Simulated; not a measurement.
# 1T-HgI₂ monolayer: electron bands in an electric field

1T-HgI₂ monolayer; a = 4.285 Å in the plane. Calculated with the PBE functional (a plane-wave cutoff of 420 eV and 18 × 18 × 1 k-points). The field stands at right angles to the layer. Each panel has its zero at its own valence-band top.

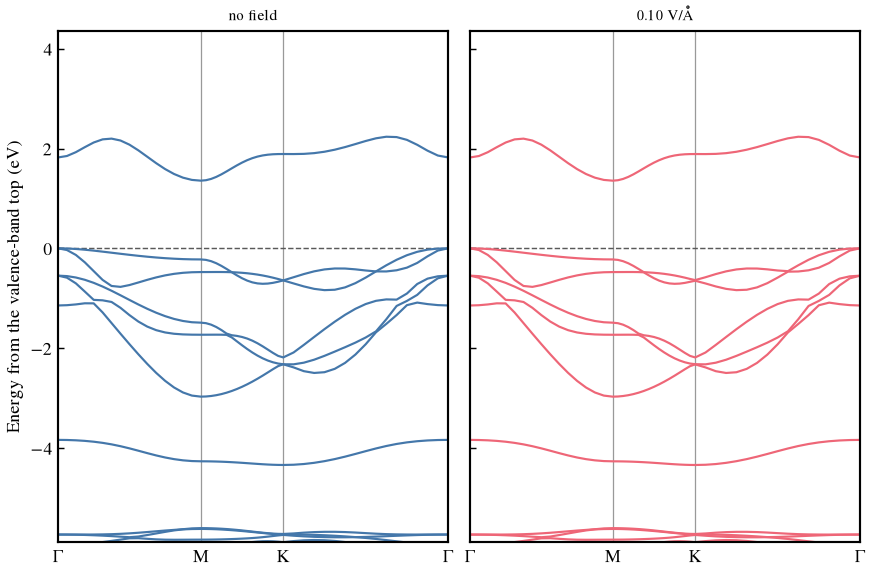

```
   field  gap on the path (eV)  smallest vertical gap (eV)  valence top  conduction bottom
no field                  1.36                        1.58            Γ                  M
0.10 V/Å                  1.36                        1.58            Γ                  M
```

The gap on this path changes by less than 0.01 eV. PBE as a rule gives too small a gap, so the measured one is probably larger. Spin–orbit coupling is left out.

Run times and hardware (PBE-D3(BJ), HgI2, 3 atoms, k-mesh 18×18×1, cutoff 420 eV), all on 2 threads of AMD EPYC 9R45 (Zen 5), shared host:

| run | wall time |
| --- | --- |
| SCF, bands and DOS | 9.9 s |
| SCF and bands | 9.4 s |
